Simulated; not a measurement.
**Nudged elastic band of CH7InO**

- system: CH7InO, SMILES C[OH+][InH3-]
- method: HF/STO-3G, RHF

The geometry was optimised with HF/STO-3G. Figures and captions count atoms from 1; the log counts them from 0 in places.

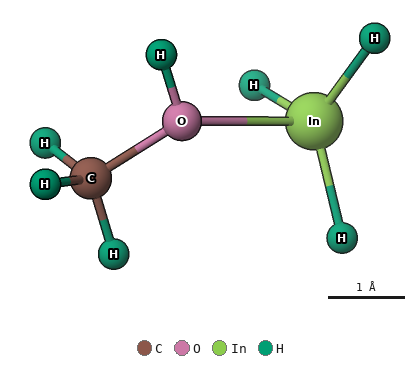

The starting structure (ball-and-stick view, seen at a tilt). Sticks mark near contacts.

## The input
```yaml
basis:
  gaussian:
    orbitals: STO-3G
crystal:
  periodic: [false, false, false]
  atoms:
    - {symbol: C, position_ang: [-1.223361, 0.680357, -0.434358]}
    - {symbol: O, position_ang: [0.191280, 0.660907, -0.175868]}
    - {symbol: In, position_ang: [1.248815, -1.033733, 0.710340]}
    - {symbol: H, position_ang: [-1.472051, 0.068935, -1.307406]}
    - {symbol: H, position_ang: [-1.721727, 0.269132, 0.444918]}
    - {symbol: H, position_ang: [-1.567086, 1.705455, -0.597365]}
    - {symbol: H, position_ang: [0.634962, 1.095143, -0.937264]}
    - {symbol: H, position_ang: [0.788061, -2.102650, -0.380223]}
    - {symbol: H, position_ang: [0.513718, -1.017911, 2.118901]}
    - {symbol: H, position_ang: [2.690190, -0.376736, 0.561326]}
magnetization:
  spin_polarized: false
hamiltonian:
  xc: hf
neb:
  images: 7
  max_iterations: 60
  spring: 1
  final_atoms:
    - {symbol: C, position_ang: [0.624206, 1.447376, -1.239983]}
    - {symbol: O, position_ang: [0.319874, 0.810975, 0.013347]}
    - {symbol: In, position_ang: [1.236225, -1.052181, 0.693952]}
    - {symbol: H, position_ang: [1.599858, 1.942453, -1.203189]}
    - {symbol: H, position_ang: [0.645679, 0.669135, -2.004748]}
    - {symbol: H, position_ang: [-0.147219, 2.180217, -1.492579]}
    - {symbol: H, position_ang: [0.230711, 1.519143, 0.688232]}
    - {symbol: H, position_ang: [0.692276, -1.983357, -0.473179]}
    - {symbol: H, position_ang: [0.506926, -1.045942, 2.107833]}
    - {symbol: H, position_ang: [2.742116, -0.531744, 0.616891]}
```

Run on 1 thread of Arm Neoverse V2, 128 GiB of memory available, shared host.

Launched with:
```bash
dft run in.yaml --threads 1 --pin off --max-ram 2610MiB --events-out events.jsonl --progress --plain --runs-dir runs
```

## The program's output
```
Functional definition: HF
  name "HF"
  exchange = exact_x
  correlation = 0
637 factors; integrals over basis functions are off by at most 1.9e-5 eV
mean field evaluation 1: about -157775.6714 eV, gradient 1.7e1 eV
mean field evaluation 2: about -157775.7573 eV, gradient 1.7e1 eV
mean field evaluation 4: about -157776.9454 eV, gradient 1.2e0 eV
mean field evaluation 8: about -157776.9514 eV, gradient 1.4e-5 eV
mean field -157776.95140583 eV, -5798.1960191054 hartree, gradient 8.3e-6 eV, S^2 0.000000; 0 other end points of the search recorded, 0 dependent functions left out
the calculation of the forces begins
reference -157776.95140583 eV, -5798.1960191054 hartree; 35, 35 occupied and 9, 9 virtual orbitals, 637 factors
637 factors; integrals over basis functions are off by at most 3.4e-5 eV
mean field evaluation 16: about -157776.9524 eV, gradient 1.2e-1 eV
mean field -157776.95137049 eV, -5798.1960178067 hartree, gradient 8.3e-6 eV, S^2 0.000000; 0 other end points of the search recorded, 0 dependent functions left out
[... from here on the field's lines of each further geometry are left out, up to the last ...]
NEB iter   1: max|band force component| = 1.294e1 eV/Å  barrier→ = 4.6943 eV  barrier← = 4.6943 eV  Δτ_max = 0.1993 Å  (261 SCF iters)
NEB iter   2: max|band force component| = 1.489e0 eV/Å  barrier→ = 0.2041 eV  barrier← = 0.2041 eV  Δτ_max = 0.0973 Å  (196 SCF iters)
NEB iter   3: max|band force component| = 3.100e-1 eV/Å  barrier→ = 0.0346 eV  barrier← = 0.0346 eV  CI = image 4  Δτ_max = 0.0838 Å  (188 SCF iters)
NEB iter   4: max|band force component| = 1.143e-1 eV/Å  barrier→ = 0.0119 eV  barrier← = 0.0119 eV  CI = image 4  Δτ_max = 0.0139 Å  (161 SCF iters)
the calculation of the forces begins
reference -157776.95048355 eV, -5798.1959852122 hartree; 35, 35 occupied and 9, 9 virtual orbitals, 638 factors
these checks for a lower state are left out or cut short: stability, starts, cluster_reference, orbital_swaps, neighbouring_geometries, increment
637 factors; integrals over basis functions are off by at most 3.4e-5 eV
mean field -157776.95128460 eV, -5798.1960146505 hartree, gradient 4.6e-6 eV, S^2 0.000000; 0 other end points of the search recorded, 0 dependent functions left out
the calculation of the forces begins
reference -157776.95128460 eV, -5798.1960146505 hartree; 35, 35 occupied and 9, 9 virtual orbitals, 637 factors
NEB iter   5: max|band force component| = 1.795e-2 eV/Å  barrier→ = 0.0109 eV  barrier← = 0.0108 eV  CI = image 4  CI's point: of a kind that is not told: the force calls were inconclusive, a negative curvature could not be distinguished from the path's own, the only one lies far off the path, or fixed occupations may fill a level only in part  Δτ_max = 0.0000 Å  (1377 SCF iters)
```

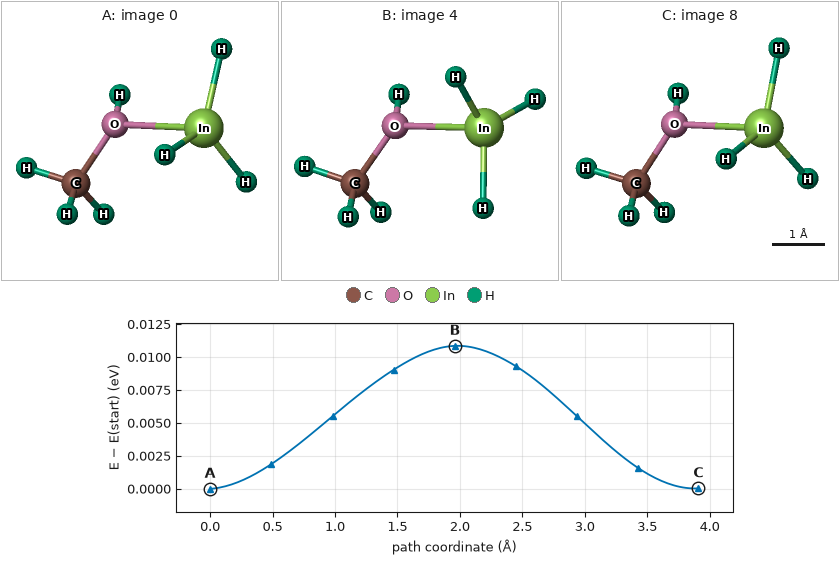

Images of the last band (counted from 0; ball-and-stick, seen at a tilt) above the energy along the path; the line is a cubic interpolation that uses the forces. The highest image is number 4, 0.011 eV above the start and 0.011 eV above the end (the climbing image); start and end have the same energy. The path is 3.91 Å long. The band converged in 5 iterations.

```
Total energy: -157776.94054938 eV, -5798.1956201382 hartree
Atom 0 at    -1.064819     0.633307    -0.818900 Å, force     0.005483     0.004000     0.017997 eV/Å
Atom 1 at     0.024208     0.666914     0.119497 Å, force    -0.011581    -0.001890     0.002068 eV/Å
Atom 2 at     1.077322    -1.059551     0.950433 Å, force    -0.004069    -0.006528    -0.000204 eV/Å
Atom 3 at    -0.702113     0.455272    -1.836014 Å, force    -0.002888     0.002023    -0.002622 eV/Å
Atom 4 at    -1.725266    -0.184421    -0.526817 Å, force     0.002670    -0.002243    -0.001354 eV/Å
Atom 5 at    -1.620102     1.575407    -0.789827 Å, force     0.004398    -0.015773    -0.006906 eV/Å
Atom 6 at     0.589053     1.435399    -0.113636 Å, force     0.003931     0.014795    -0.010329 eV/Å
Atom 7 at     0.222605    -2.178198     0.207584 Å, force    -0.000950     0.017338     0.000664 eV/Å
Atom 8 at     0.800813    -0.761647     2.487272 Å, force     0.006395    -0.005951    -0.007767 eV/Å
Atom 9 at     2.481099    -0.633584     0.323410 Å, force    -0.003390    -0.005771     0.008452 eV/Å
Dipole moment:    -0.428876     0.736013    -0.557225 e Å
this run last wrote the band of iteration 5 to runs//neb_band.json
```

## The last band as extended XYZ (Å, eV, eV/Å)
```
10
Properties=species:S:1:pos:R:3:forces:R:3 image=0 energy=-157776.95141
C    -1.2234    0.6804   -0.4344    0.0009  -0.0011  -0.0021
O     0.1913    0.6609   -0.1759   -0.0002  -0.0002   0.0024
In    1.2488   -1.0337    0.7103   -0.0004   0.0001   0.0002
H    -1.4721    0.0689   -1.3074   -0.0012   0.0001   0.0008
H    -1.7217    0.2691    0.4449    0.0001   0.0004   0.0003
H    -1.5671    1.7055   -0.5974    0.0002   0.0001   0.0003
H     0.6350    1.0951   -0.9373    0.0002   0.0006  -0.0014
H     0.7881   -2.1027   -0.3802    0.0002   0.0002  -0.0002
H     0.5137   -1.0179    2.1189    0.0000  -0.0002  -0.0004
H     2.6902   -0.3767    0.5613    0.0001   0.0001   0.0002
10
Properties=species:S:1:pos:R:3:forces:R:3 image=1 energy=-157776.94953
C    -1.2034    0.6676   -0.5263   -0.0047  -0.0016  -0.0032
O     0.1723    0.6626   -0.1088    0.0062   0.0095   0.0000
In    1.2140   -1.0424    0.7725    0.0001   0.0005  -0.0006
H    -1.3240    0.1633   -1.4902   -0.0007  -0.0012   0.0046
H    -1.7781    0.1329    0.2316    0.0025   0.0019   0.0004
H    -1.5749    1.6933   -0.6027    0.0005  -0.0031  -0.0013
H     0.6812    1.1938   -0.7596   -0.0044  -0.0059  -0.0007
H     0.6396   -2.1405   -0.2305   -0.0007   0.0052  -0.0026
H     0.5971   -0.9434    2.2332    0.0001  -0.0024  -0.0012
H     2.6589   -0.4384    0.4838    0.0011  -0.0028   0.0045
10
Properties=species:S:1:pos:R:3:forces:R:3 image=2 energy=-157776.94589
C    -1.1712    0.6550   -0.6228    0.0008   0.0000   0.0019
O     0.1409    0.6672   -0.0354    0.0004   0.0135  -0.0042
In    1.1734   -1.0492    0.8346   -0.0012  -0.0021   0.0002
H    -1.1415    0.2609   -1.6435   -0.0034  -0.0007   0.0049
H    -1.8005    0.0089   -0.0088    0.0032   0.0029   0.0002
H    -1.5930    1.6642   -0.6340    0.0015  -0.0084  -0.0030
H     0.6944    1.2863   -0.5595   -0.0040  -0.0076  -0.0020
H     0.4923   -2.1597   -0.0830   -0.0001   0.0099  -0.0023
H     0.6743   -0.8785    2.3334    0.0021  -0.0044  -0.0031
H     2.6137   -0.5062    0.4220    0.0007  -0.0032   0.0073
10
Properties=species:S:1:pos:R:3:forces:R:3 image=3 energy=-157776.94235
C    -1.1250    0.6429   -0.7214    0.0032   0.0036   0.0083
O     0.0930    0.6709    0.0419   -0.0053   0.0043   0.0006
In    1.1275   -1.0547    0.8947   -0.0054  -0.0041  -0.0015
H    -0.9312    0.3597   -1.7607   -0.0041   0.0000   0.0003
H    -1.7818   -0.0996   -0.2659    0.0010   0.0003   0.0006
H    -1.6128    1.6216   -0.6954    0.0027  -0.0113  -0.0048
H     0.6659    1.3699   -0.3416    0.0020   0.0024  -0.0083
H     0.3509   -2.1680    0.0617    0.0004   0.0130  -0.0004
H     0.7415   -0.8196    2.4182    0.0043  -0.0057  -0.0028
H     2.5548   -0.5741    0.3716    0.0010  -0.0026   0.0079
10
Properties=species:S:1:pos:R:3:forces:R:3 image=4 energy=-157776.94055
C    -1.0648    0.6333   -0.8189    0.0055   0.0040   0.0180
O     0.0242    0.6669    0.1195   -0.0116  -0.0019   0.0021
In    1.0773   -1.0596    0.9504   -0.0041  -0.0065  -0.0002
H    -0.7021    0.4553   -1.8360   -0.0029   0.0020  -0.0026
H    -1.7253   -0.1844   -0.5268    0.0027  -0.0022  -0.0014
H    -1.6201    1.5754   -0.7898    0.0044  -0.0158  -0.0069
H     0.5891    1.4354   -0.1136    0.0039   0.0148  -0.0103
H     0.2226   -2.1782    0.2076   -0.0009   0.0173   0.0007
H     0.8008   -0.7616    2.4873    0.0064  -0.0060  -0.0078
H     2.4811   -0.6336    0.3234   -0.0034  -0.0058   0.0085
10
Properties=species:S:1:pos:R:3:forces:R:3 image=5 energy=-157776.94209
C    -0.9908    0.6259   -0.9070    0.0007   0.0004   0.0075
O    -0.0483    0.6564    0.1786   -0.0066   0.0029   0.0021
In    1.0228   -1.0628    1.0006   -0.0052  -0.0054  -0.0006
H    -0.4776    0.5712   -1.8722   -0.0020   0.0023   0.0019
H    -1.6089   -0.2640   -0.7792    0.0052   0.0015  -0.0032
H    -1.6266    1.5156   -0.8827    0.0050  -0.0118  -0.0066
H     0.4713    1.4854    0.0926   -0.0011   0.0054  -0.0039
H     0.0968   -2.1832    0.3533   -0.0013   0.0134   0.0031
H     0.8413   -0.6878    2.5350    0.0087  -0.0072  -0.0028
H     2.4030   -0.7079    0.2840   -0.0033  -0.0014   0.0025
10
Properties=species:S:1:pos:R:3:forces:R:3 image=6 energy=-157776.94588
C    -0.9080    0.6249   -0.9842    0.0012  -0.0032   0.0006
O    -0.1357    0.6348    0.2288   -0.0046   0.0134   0.0007
In    0.9666   -1.0672    1.0429    0.0010  -0.0039   0.0028
H    -0.2595    0.6802   -1.8644   -0.0040   0.0012   0.0072
H    -1.4666   -0.3122   -1.0084    0.0091   0.0063  -0.0021
H    -1.6086    1.4647   -0.9951    0.0052  -0.0102  -0.0060
H     0.3159    1.5057    0.2816   -0.0072  -0.0055  -0.0024
H    -0.0155   -2.1978    0.5076   -0.0025   0.0108   0.0027
H     0.8852   -0.6082    2.5634    0.0086  -0.0079  -0.0036
H     2.3088   -0.7761    0.2308   -0.0067  -0.0008   0.0001
10
Properties=species:S:1:pos:R:3:forces:R:3 image=7 energy=-157776.94979
C    -0.8206    0.6308   -1.0476    0.0036  -0.0031  -0.0019
O    -0.2274    0.6040    0.2622   -0.0048   0.0101   0.0015
In    0.9100   -1.0731    1.0783    0.0036  -0.0007   0.0035
H    -0.0618    0.7907   -1.8203   -0.0039  -0.0005   0.0058
H    -1.2992   -0.3365   -1.2091    0.0066   0.0055   0.0001
H    -1.5737    1.4213   -1.1079    0.0025  -0.0054  -0.0035
H     0.1395    1.4986    0.4365   -0.0049  -0.0042  -0.0032
H    -0.1179   -2.2164    0.6746   -0.0020   0.0051   0.0011
H     0.9335   -0.5200    2.5697    0.0057  -0.0065  -0.0032
H     2.2004   -0.8504    0.1666   -0.0064  -0.0001  -0.0003
10
Properties=species:S:1:pos:R:3:forces:R:3 image=8 energy=-157776.95137
C    -0.7343    0.6472   -1.0949   -0.0002   0.0010  -0.0062
O    -0.3122    0.5673    0.2776   -0.0045  -0.0063  -0.0036
In    0.8541   -1.0848    1.1050    0.0011  -0.0040  -0.0016
H     0.1024    0.9122   -1.7491   -0.0076  -0.0026   0.0054
H    -1.1130   -0.3364   -1.3779    0.0028   0.0071   0.0023
H    -1.5323    1.3866   -1.2059    0.0063  -0.0059   0.0003
H    -0.0376    1.4693    0.5533    0.0026   0.0078   0.0021
H    -0.2152   -2.2331    0.8537    0.0008   0.0016   0.0002
H     0.9931   -0.4339    2.5500   -0.0003   0.0007   0.0008
H     2.0777   -0.9453    0.0912   -0.0008   0.0006   0.0003
```

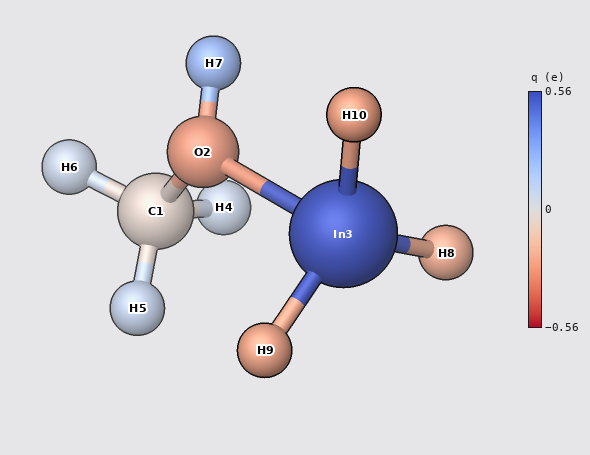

Mulliken charges, as the colour of each atom (ball-and-stick view, seen at a tilt; atoms are numbered from 1 in the order of the input). By element: C −0.05, O −0.29, In +0.53 and H −0.24 to +0.25 e.

## Results in brief

| quantity | value |
| --- | --- |
| outcome | converged |
| barrier, forward | 0.011 eV |
| barrier, backward | 0.011 eV |
| dipole moment (one image of the band) | 4.89 D |
| wall time | 90 s |
| peak memory | 0.12 GiB |
